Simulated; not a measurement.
# 3-layer 1T-SnS2 (AB) in a perpendicular field

What dipole does a perpendicular field induce in the 3-layer 1T-SnS2 (AB), and does the gap follow? A positive field points along +c.

Calculated with an electronic-structure code; plane-wave DFT, PBE-D3(BJ), built-in PAW.

## (1) Set-up

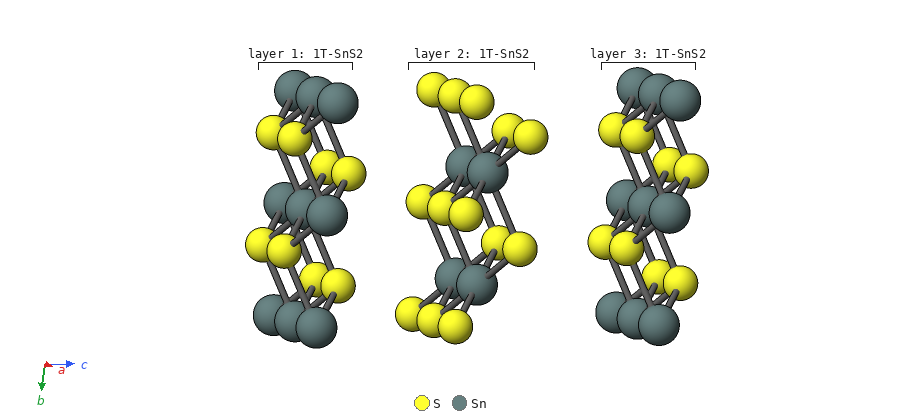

The starting structure, seen from the side, with the c axis across the page (sulfur yellow, tin teal). 2×2×1 cells are drawn. Bonds to atoms that aren't drawn are left out. Some periodic images of atoms are drawn too.

The cell holds 9 atoms: 6 S and 3 Sn. Cell: a = 3.700 Å, b = 3.700 Å, c = 53.846 Å, α = 90.0°, β = 90.0°, γ = 120.0°. Regions: layer 1: 1T-SnS2, 3 atoms (2 S and 1 Sn); layer 2: 1T-SnS2, 3 atoms (2 S and 1 Sn); layer 3: 1T-SnS2, 3 atoms (2 S and 1 Sn). Vacuum lies along c.

## (2) Relaxing the slab

The starting cell is a guess, so the in-plane lattice and the atoms are relaxed first, with the slab cut off from its images along the normal.

input.yaml reads:

```yaml
crystal:
  lattice:
    - [3.7, 0.0, 0.0]
    - [-1.85, 3.204293994, 0.0]
    - [0.0, 0.0, 53.84550053]
  atoms:
    - { symbol: S, position: [0.6666666667, 0.3333333333, 0.3937190627] }
    - { symbol: Sn, position: [0.0, 0.0, 0.4105743879] }
    - { symbol: S, position: [0.3333333333, 0.6666666667, 0.4274297131] }
    - { symbol: S, position: [0.0, 0.0, 0.4831446748] }
    - { symbol: Sn, position: [0.3333333333, 0.6666666667, 0.5] }
    - { symbol: S, position: [0.6666666667, 0.3333333333, 0.5168553252] }
    - { symbol: S, position: [0.6666666667, 0.3333333333, 0.5725702869] }
    - { symbol: Sn, position: [0.0, 0.0, 0.5894256121] }
    - { symbol: S, position: [0.3333333333, 0.6666666667, 0.6062809373] }
  periodic: [true, true, false]
kpoints:
  mp_grid: { grid: [12, 12, 1] }
hamiltonian:
  xc: pbe
  dispersion: d3bj
scf:
  occupations: { method: fermi_dirac, width: 0.05 }
  convergence: { dr2_threshold: 1.0e-09 }
relax:
  f_tol: 0.004
  max_steps: 90
  cell: {}
output:
  write_potential: true
  write_density: true
  volumetric_format: npy
```

Command:

```bash
> dft run input.yaml --threads 4 --pin off --max-ram 8192MiB --backend cpu --events-out ev --progress --plain --runs-dir out
```

Numbers of over 12 decimals in the logs are rounded to 6 here.

Log:

```text
Warning: relax.cell: scf.convergence.dr2_threshold = 1e-9 eV is looser than the 1.95690676886e-10 eV advised for a relaxation that steers and ends on the stress (1e-10 eV for each atom of the cell: 9, times the square of relax.cell.stress_2d_tol = 0.05 N/m over 21.4 Å (the atoms' height at the walk's start and 5 Å past either face), 2.331e-2 GPa, over a crystal's default 0.05). What an SCF threshold leaves in a stress goes as its square root, and in the free energy as the threshold itself, and one threshold admits the most on a small cell: [figures from the program's tests cut] Set scf.convergence.dr2_threshold to 1.95690676886e-10 eV or tighter. [rest of the remark cut]
Engine: dft, aarch64-unknown-linux-gnu
Pseudopotentials: kind: paw
Pseudopotential: S, paw, valence charge 6, recommended cutoff 420 eV (normal), S.paw
Pseudopotential: Sn, paw, valence charge 14, recommended cutoff 420 eV (normal), Sn.paw
Functional definition: PBE
  parameter kappa = 0.804
  parameter beta = 0.066725
  exchange = pbe_x(kappa = kappa, mu = beta*pi^2/3)
  correlation = pbe_c(beta = beta)
Crystal: 9 atoms, lattice volume = 638.386 Å³
Basis set: ecut = 420 eV, 12527 PW (Γ), exchange–correlation on 50×50×720 points (8 copies of the dense FFT grid, shifted against one another)
Bands: 48, of which v1, the nominal top of the filled ones, is band 39 counted from 1 (38 counted from 0)
Symmetry: 6 space group operations
Space group: P3m1 (ITA 156), of the structure as read, at distance tolerance 8.6e-5 Å
k-points: 19 of 144 (time reversal used)
Non-local potential: S, projectors of the file, l = 0: 2, l = 1: 2, l = 2: 2
Non-local potential: Sn, projectors of the file, l = 0: 2, l = 1: 2, l = 2: 2, l = 3: 2
PAW form: soft (Blöchl's): semilocal exchange-correlation on the pseudo side does not see the compensation charge
PAW one-centre angular grid: S, 110 points (default); XC on 64 Gauss nodes
PAW one-centre angular grid: Sn, 590 points (default); XC on 64 Gauss nodes
Initial density: superposition of atomic densities (neutral atoms: chi_scale 0, normalization atom), corrected by the library's trained network
Initial wavefunctions: pseudopotential atomic-orbital guess
Functional: x = pbe(κ = 0.804, μ = 0.219515), c = pbe(β = 0.066725)
SCF iter   1: F=—  HF=-23480.264374 eV  |F-HF|=—  |Δ(HF+E_count)|=         —  Δρ=2.78e-3  dr2=6.44e-2  ethr=1.77e-3  ⟨swp⟩=22.6  Hψ=8030  notcnv=0  defer=13
preconditioner: auto → Resta (q_TF=auto, 1.922 Å⁻¹)  ε∞=1.6  [insulator: Δε(μ)=0.837 eV  Ē_g=16.493 eV  σ=0.050 eV  W_gap=1.00  n_scr=32 (ndim 8)  ℏωp=13.0 eV  f_vac=0.718  D(μ)=0.00/eV (n_scr^D=0)  ε∞_Penn≈1.6  vacuum switching on, ρ_ref=2.0e-2 e/Å³]
SCF iter   2: F=—  HF=-23480.239896 eV  |F-HF|=—  |Δ(HF+E_count)|=   2.45e-2  Δρ=9.90e-4  dr2=6.71e-3  ethr=8.25e-5  ⟨swp⟩=3.5  Hψ=2343  notcnv=0  defer=54
SCF iter   3: F=—  HF=-23480.240145 eV  |F-HF|=—  |Δ(HF+E_count)|=   2.49e-4  Δρ=4.87e-4  dr2=7.40e-3  ethr=8.61e-6  ⟨swp⟩=3.7  Hψ=2260  notcnv=0  defer=54
SCF iter   4: F=—  HF=-23480.239423 eV  |F-HF|=—  |Δ(HF+E_count)|=   7.22e-4  Δρ=2.53e-4  dr2=6.10e-4  ethr=8.61e-6  ⟨swp⟩=3.2  Hψ=1390  notcnv=0  defer=54
SCF iter   5: F=—  HF=-23480.239686 eV  |F-HF|=—  |Δ(HF+E_count)|=   2.63e-4  Δρ=8.80e-5  dr2=1.75e-4  ethr=7.82e-7  ⟨swp⟩=3.3  Hψ=1904  notcnv=0  defer=52
SCF iter   6: F=—  HF=-23480.239686 eV  |F-HF|=—  |Δ(HF+E_count)|=   1.16e-7  Δρ=4.04e-5  dr2=1.20e-5  ethr=2.25e-7  ⟨swp⟩=3.1  Hψ=1605  notcnv=0  defer=52
SCF iter   7: F=—  HF=-23480.239762 eV  |F-HF|=—  |Δ(HF+E_count)|=   7.63e-5  Δρ=1.41e-5  dr2=2.06e-6  ethr=1.54e-8  ⟨swp⟩=3.1  Hψ=2088  notcnv=0  defer=52
SCF iter   8: F=—  HF=-23480.239804 eV  |F-HF|=—  |Δ(HF+E_count)|=   4.12e-5  Δρ=5.82e-6  dr2=3.31e-7  ethr=2.64e-9  ⟨swp⟩=2.7  Hψ=1898  notcnv=0  defer=52
SCF iter   9: F=—  HF=-23480.239804 eV  |F-HF|=—  |Δ(HF+E_count)|=   1.02e-7  Δρ=1.76e-6  dr2=1.26e-7  ethr=4.24e-10  ⟨swp⟩=3.0  Hψ=1930  notcnv=0  defer=52
SCF iter  10: F=—  HF=-23480.239804 eV  |F-HF|=—  |Δ(HF+E_count)|=   1.04e-8  Δρ=7.37e-7  dr2=1.34e-8  ethr=1.62e-10  ⟨swp⟩=3.2  Hψ=1704  notcnv=0  defer=52
SCF iter  11: F=-23480.239804 eV  HF=-23480.239804 eV  |F-HF|=1.51e-9  |Δ(HF+E_count)|=   1.01e-8  Δρ=2.97e-7  dr2=8.09e-10  ethr=1.28e-12  ⟨swp⟩=11.7  Hψ=8880  notcnv=0
SCF 1 converged in 11 iterations: F = -23480.239804 eV  dr2 = 8.09e-10
  greatest PAW one-centre occupation: 0.994 electrons in one spin orbital (limit 2), on the Sn atom at site 1 (counted from 0), in its partial waves of l = 2
relax step   1: F+E_penalty+E_count = -23480.23980374 eV  Δ(F+E_penalty+E_count) = +0.000e0 eV  max|allowed force component| = 6.113e0 eV/Å  Δτ_max = 0.0000 Å  P = +73.404 N/m  Ω = 638.386 Å³  fix = [c, alpha, beta]  reactions: c +0.000 N/m  (11 SCF iters, accepted)
Crystal: 9 atoms, lattice volume = 667.306 Å³
Basis set: ecut = 420 eV, 13091 PW (Γ), exchange–correlation on 50×50×720 points (8 copies of the dense FFT grid, shifted against one another)
Initial density: handed on by an earlier stage of this run
Initial wavefunctions: those handed on with the density
iter 1 solved again at ethr=5.47e-4 eV; its pass at ethr=3.10e-3 eV (dr2=4.27e-1 eV) is discarded
SCF iter   1: F=—  HF=-23486.499318 eV  |F-HF|=—  |Δ(HF+E_count)|=         —  Δρ=6.44e-3  dr2=4.24e-1  ethr=5.47e-4  ⟨swp⟩=4.4  Hψ=6869  notcnv=0
preconditioner: auto → LDOS  [insulator: Δε(μ)=0.238 eV  Ē_g=15.902 eV  σ=0.050 eV  W_gap=0.66  n_scr=32 (ndim 8)  ℏωp=12.7 eV  f_vac=0.714  D(μ)=0.15/eV (n_scr^D=2)  ε∞_Penn≈1.6  β→1.0]
SCF iter   2: F=—  HF=-23486.655490 eV  |F-HF|=—  |Δ(HF+E_count)|=   1.56e-1  Δρ=5.92e-3  dr2=8.93e-1  ethr=5.44e-4  ⟨swp⟩=6.6  Hψ=3139  notcnv=0  defer=17
SCF iter   3: F=—  HF=-23486.409333 eV  |F-HF|=—  |Δ(HF+E_count)|=   2.46e-1  Δρ=1.37e-3  dr2=3.31e-2  ethr=5.44e-4  ⟨swp⟩=4.3  Hψ=1898  notcnv=0  defer=37
SCF iter   4: F=—  HF=-23486.408850 eV  |F-HF|=—  |Δ(HF+E_count)|=   4.82e-4  Δρ=9.87e-4  dr2=4.29e-2  ethr=4.24e-5  ⟨swp⟩=4.8  Hψ=2476  notcnv=0  defer=44
SCF iter   5: F=—  HF=-23486.402649 eV  |F-HF|=—  |Δ(HF+E_count)|=   6.20e-3  Δρ=2.37e-4  dr2=1.80e-3  ethr=4.24e-5  ⟨swp⟩=3.7  Hψ=1489  notcnv=0  defer=40
SCF iter   6: F=—  HF=-23486.402406 eV  |F-HF|=—  |Δ(HF+E_count)|=   2.44e-4  Δρ=6.91e-5  dr2=4.45e-5  ethr=2.30e-6  ⟨swp⟩=3.3  Hψ=1864  notcnv=0  defer=38
SCF iter   7: F=—  HF=-23486.402372 eV  |F-HF|=—  |Δ(HF+E_count)|=   3.39e-5  Δρ=2.11e-5  dr2=6.36e-6  ethr=5.71e-8  ⟨swp⟩=3.1  Hψ=2118  notcnv=0  defer=38
SCF iter   8: F=—  HF=-23486.402414 eV  |F-HF|=—  |Δ(HF+E_count)|=   4.24e-5  Δρ=7.67e-6  dr2=5.84e-7  ethr=8.15e-9  ⟨swp⟩=2.9  Hψ=1993  notcnv=0  defer=38
[...]
relax step  12: F+E_penalty+E_count = -23490.84920730 eV  Δ(F+E_penalty+E_count) = -6.891e-3 eV  max|allowed force component| = 1.115e-2 eV/Å  Δτ_max = 0.1081 Å  P = +0.149 N/m  Ω = 625.777 Å³  energy of the carried Pulay correction = +2.478e-3 eV  fix = [c, alpha, beta]  reactions: c +0.000 N/m  (13 SCF iters, accepted)
relax step  13: F+E_penalty+E_count = -23490.84935055 eV  Δ(F+E_penalty+E_count) = -1.432e-4 eV  max|allowed force component| = 1.262e-2 eV/Å  Δτ_max = 0.0293 Å  P = -0.228 N/m  Ω = 626.946 Å³  energy of the carried Pulay correction = +2.247e-3 eV  fix = [c, alpha, beta]  reactions: c -0.000 N/m  (11 SCF iters, accepted)
relax step  14: F+E_penalty+E_count = -23490.84966096 eV  Δ(F+E_penalty+E_count) = -3.104e-4 eV  max|allowed force component| = 1.814e-3 eV/Å  Δτ_max = 0.0098 Å  P = -0.004 N/m  Ω = 626.101 Å³  energy of the carried Pulay correction = +2.414e-3 eV  fix = [c, alpha, beta]  reactions: c -0.000 N/m  (10 SCF iters, accepted)
relax step  15: F+E_penalty+E_count = -23490.84865405 eV  Δ(F+E_penalty+E_count) = +1.007e-3 eV  max|allowed force component| = 1.596e-3 eV/Å  Δτ_max = 0.0000 Å  P = -0.104 N/m  Ω = 626.101 Å³  fix = [c, alpha, beta]  reactions: c -0.000 N/m  stress off target by 1.04e-1 N/m on what of the cell is left free  SCF on the basis re-selected at this cell (its energy is not comparable with the rows above)  (5 SCF iters)
relax step  16: F+E_penalty+E_count = -23490.84870875 eV  Δ(F+E_penalty+E_count) = -5.470e-5 eV  max|allowed force component| = 1.265e-2 eV/Å  Δτ_max = 0.0060 Å  P = +0.012 N/m  Ω = 625.302 Å³  energy of the carried Pulay correction = +6.858e-5 eV  fix = [c, alpha, beta]  (9 SCF iters, rejected (line search))
relax step  17: F+E_penalty+E_count = -23490.84872443 eV  Δ(F+E_penalty+E_count) = -7.039e-5 eV  max|allowed force component| = 1.854e-4 eV/Å  Δτ_max = 0.0018 Å  P = -0.004 N/m  Ω = 625.634 Å³  energy of the carried Pulay correction = +4.015e-5 eV  fix = [c, alpha, beta]  reactions: c -0.000 N/m  (9 SCF iters, accepted)
iter 1 solved again at ethr=2.27e-7 eV; its pass at ethr=3.10e-3 eV (dr2=1.77e-4 eV) is discarded
SCF iter   1: F=—  HF=-23490.848646 eV  |F-HF|=—  |Δ(HF+E_count)|=         —  Δρ=1.06e-6  dr2=4.30e-9  ethr=2.27e-7  ⟨swp⟩=5.8  Hψ=10381  notcnv=0
eigensolver tolerance schedule: the retry pair's looser diagonalisation over-reported the residual by 41102.40 of it (diagonalisation noise at an unbounded share of the residual, at the tolerance the schedule requests for it); recorded, not acted on — ethr = c·dr2/N_el stays at c = 1.0e-1
preconditioner: auto → Resta (q_TF=auto, 1.928 Å⁻¹)  ε∞=1.7  [insulator: Δε(μ)=1.326 eV  Ē_g=15.502 eV  σ=0.050 eV  W_gap=1.00  n_scr=32 (ndim 8)  ℏωp=13.1 eV  f_vac=0.650  D(μ)=0.00/eV (n_scr^D=0)  ε∞_Penn≈1.7  vacuum switching on, ρ_ref=1.7e-2 e/Å³]
SCF iter   2: F=—  HF=-23490.848683 eV  |F-HF|=—  |Δ(HF+E_count)|=   3.66e-5  Δρ=7.18e-7  dr2=6.63e-9  ethr=5.52e-12  ⟨swp⟩=6.7  Hψ=4301  notcnv=0
SCF iter   3: F=—  HF=-23490.848683 eV  |F-HF|=—  |Δ(HF+E_count)|=  4.87e-10  Δρ=4.77e-7  dr2=1.14e-9  ethr=5.52e-12  ⟨swp⟩=2.1  Hψ=1180  notcnv=0
SCF iter   4: F=-23490.848683 eV  HF=-23490.848683 eV  |F-HF|=7.64e-11  |Δ(HF+E_count)|=  8.37e-11  Δρ=3.54e-7  dr2=5.37e-10  ethr=1.28e-12  ⟨swp⟩=17.7  Hψ=7941  notcnv=0
SCF 18 converged in 4 iterations: F = -23490.848683 eV  dr2 = 5.37e-10
relax step  18: F+E_penalty+E_count = -23490.84868295 eV  Δ(F+E_penalty+E_count) = +4.148e-5 eV  max|allowed force component| = 1.892e-4 eV/Å  Δτ_max = 0.0000 Å  P = -0.004 N/m  Ω = 625.634 Å³  fix = [c, alpha, beta]  reactions: c -0.000 N/m  stress off target by 3.68e-3 N/m on what of the cell is left free  SCF on the basis re-selected at this cell (its energy is not comparable with the rows above)  (4 SCF iters)
basis re-selected at this cell: Δ(F+E_penalty+E_count) = +4.148e-5 eV, ΔP = +0.000 N/m vs the last step (what re-selecting the basis moved, of the pressure what is left beyond the Pulay correction that the steps carried, after the strain that the cell walked since its last selection, with what the two solves' SCF thresholds leave and, on support functions, any second-order correction that the steps lacked; it is no m [...]
WARN: The output density's exchange-correlation potential varies sharply where the density is thin. Do not read a vacuum level from v_tot or v_xc, or from such a field of the output density. On a cell that repeats whose density bears no net charge and no dipole along the vacuum's axis use v_es (v_loc + v_h of the components); under efield.dipole_correction with no amplitude use v_es + v_field, which holds any externa [...]
SCF converged after 4 iterations
Free energy (F): -23490.848683 eV
Harris-Foulkes:  -23490.848683 eV  (|F-HF|=7.64e-11)
Internal energy: -23490.848683 eV  (E = F + TS)
E sigma→0 (E₀):  -23490.848683 eV
Entropy (-TS):   -0.000000 eV (-0.000 meV/atom)
Fermi energy:    -6.013162 eV
--- Per-component energies (eV) ---
  E_band       = -1377.934717
  E_kinetic    = 1200.893499
  E_local      = -356819.120713  (includes V_loc(G=0)·N_el)
  E_nonlocal   = 80.972730
  E_hartree    = 178044.969229
  E_xc         = -1723.666833
  E_vxc        = -805.596779  (∫ρ·V_xc dr)
  E_paw        = -16029.836042  (= ΣΔE_a)
  E_vpaw       = -1125.018538  (= ΣTr[D̂ρ^β])
  E_aug_tail   = 0.000008  (compensation charges beyond the density's cutoff)
  E_ewald      = 171757.453675
  E_disp       = -2.514237  (pairwise vdW)
  E_smearing   = -0.000000  (= −TS)
  E_closure    = 0.000000  (closes the sum)
  Σ components = -23490.848683   (vs F -23490.848683, Δ=0.00e0)
--- Forces (eV/Å), atoms counted from 1 ---
  atom   1  S      0.00000000    -0.00000000    -0.00018911
  atom   2  Sn    -0.00000000     0.00000000    -0.00011374
  atom   3  S      0.00000000     0.00000000    -0.00005292
  atom   4  S     -0.00000000    -0.00000000    -0.00000175
  atom   5  Sn     0.00000000     0.00000000     0.00007592
  atom   6  S      0.00000000     0.00000000     0.00008525
  atom   7  S      0.00000000    -0.00000000    -0.00000304
  atom   8  Sn    -0.00000000    -0.00000000     0.00007289
  atom   9  S      0.00000000     0.00000000     0.00012694
  max |Σ_I F_I| component: 4.38e-7 eV/Å
--- 2D stress c σ (N/m, compression-positive) ---
       -0.003684       0.000000      -0.000000
        0.000000      -0.003684      -0.000000
       -0.000000      -0.000000      -0.000000
  P = ½ c Tr σ = -0.0037 N/m
--- Band table (eV; the first three rows and the last of 19) ---
  k-point 0: bands = [... 35 lower, -6.8630, -6.8630, -6.8423, -6.8423, -4.5851, -4.2458, -3.8521, -2.9755, ... 5 higher]
  k-point 1: bands = [... 35 lower, -6.9740, -6.8538, -6.7947, -6.7677, -4.2214, -3.9711, -3.6992, -2.5794, ... 5 higher]
  k-point 2: bands = [... 35 lower, -6.9444, -6.8510, -6.7778, -6.7386, -3.8925, -3.8045, -3.7286, -2.1858, ... 5 higher]
  k-point 18: bands = [... 35 lower, -7.4760, -7.4351, -7.4270, -7.1429, -4.1240, -4.0933, -4.0747, -1.1499, ... 5 higher]
  the weakly bound empty levels are not read free of the cell's end (no_gap_told)
--- Relaxed structure (16 steps of the walk, 15 accepted, 2 SCFs on fresh bases) ---
  F+E_penalty+E_count = -23490.84868295 eV   max|allowed force component| = 1.892e-4 eV/Å   (the final SCF, on the basis selected at the relaxed cell)
  cell:  # Å, volume = 625.6338 Å³
    - [3.662858, 0.0, 0]
    - [-1.831429, 3.172128, 0]
    - [0, 0, 53.84550053]
  atoms:
    - { symbol: S, position: [0.666667, 0.333333, 0.358181] }
    - { symbol: Sn, position: [-2.676417454537126e-17, 0, 0.385727] }
    - { symbol: S, position: [0.333333, 0.666667, 0.413221] }
    - { symbol: S, position: [-1.580348987311121e-17, 0, 0.468473] }
    - { symbol: Sn, position: [0.333333, 0.666667, 0.495966] }
    - { symbol: S, position: [0.666667, 0.333333, 0.523493] }
    - { symbol: S, position: [0.666667, 0.333333, 0.590751] }
    - { symbol: Sn, position: [3.1109526857070696e-17, 0, 0.618308] }
    - { symbol: S, position: [0.333333, 0.666667, 0.645881] }
```

The job ended after 6.2 min (4 threads of Arm Neoverse V1, shared host; peak memory 1.3 GiB).

The steps of the relaxation:

```tsv
step	energy less that of the first step (eV)	largest force component (eV/Å)	volume (Å³)
1	0.0000	6.1129	638.39
2	-6.1626	3.2746	667.31
3	-7.9573	1.9683	673.49
4	-8.7255	1.2740	676.78
5	-9.2568	1.1345	664.01
6	-9.7014	0.8984	651.74
7	-10.0524	0.6248	642.41
8	-10.3053	0.3824	635.84
9	-10.4699	0.2027	631.64
10	-10.5623	0.0844	629.06
11	-10.6025	0.0225	627.33
12	-10.6094	0.0112	625.78
13	-10.6095	0.0126	626.95
14	-10.6099	0.0018	626.10
15*	-10.6089	0.0016	626.10
16	-10.6089	0.0126	625.30
17	-10.6089	0.0002	625.63
18*	-10.6089	0.0002	625.63
```

Relaxation steps marked * repeat the geometry before them on a plane-wave basis chosen anew for their cell, so energy and pressure can jump there. Relaxation step 16 was tried and not accepted.

The run keeps the 6 symmetry operations that it works with, so distortions that break them were not tested.

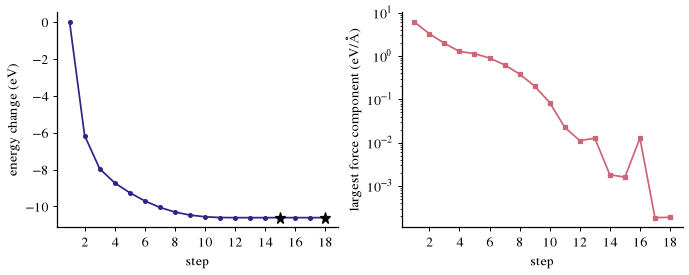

Energy and largest force along the relaxation. Stars mark steps on a basis chosen anew.

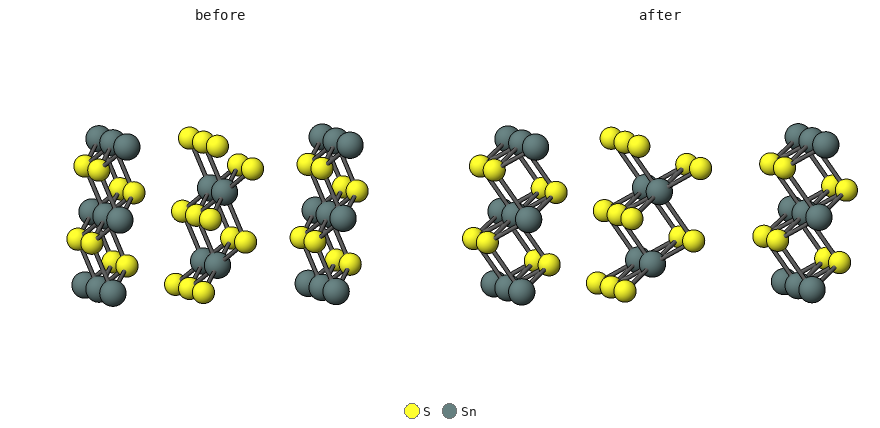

Before and after, at one scale. Bonds to atoms that aren't drawn are left out.

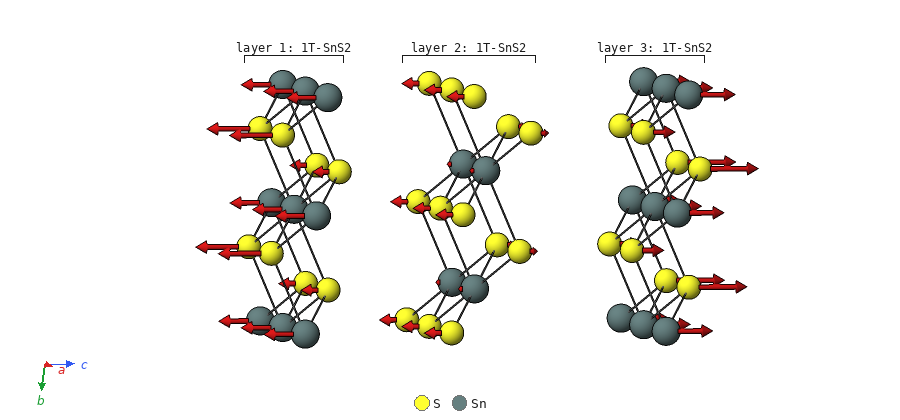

Displacements in the relaxation, scaled, measured against the changing cell; the longest in the cell stands for 2.13 Å. Bonds to atoms that aren't drawn are left out. 2×2×1 cells are drawn. Some periodic images of atoms are drawn too.

```tsv
cell as run	before	after	change
a (Å)	3.700	3.663	-1.0 %
b (Å)	3.700	3.663	-1.0 %
```

The atoms that moved most (Å, along periodic axes as changes of fractional coordinates times the final cell, across vacuum about the mean position):

```tsv
atom	dx	dy	dz	length
S9	0.000	0.000	2.132	2.132
S1	0.000	0.000	-1.914	1.914
Sn8	0.000	0.000	1.555	1.555
Sn2	0.000	0.000	-1.338	1.338
S7	0.000	0.000	0.979	0.979
S4	0.000	0.000	-0.790	0.790
S3	0.000	0.000	-0.765	0.765
S6	0.000	0.000	0.357	0.357
```

The lattice constant a goes from 3.700 to 3.663 Å.

[end of part 1 of 3]

[Logs are printed without paths, hosts, clocks, repeated set-up lines and the standing remarks that a program may print on its own settings, such as how far it seeks lower states.]

[Hosts, paths, dates, database ids (printed as entryN), source tags and the programs' standing remarks are cut or masked in the printed files.]

[Maps of the electrostatic potential energy from the program leave out the sawtooth potential of an applied field or a dipole correction, so their vacuum need not be flat; planar profiles and work functions include it.]
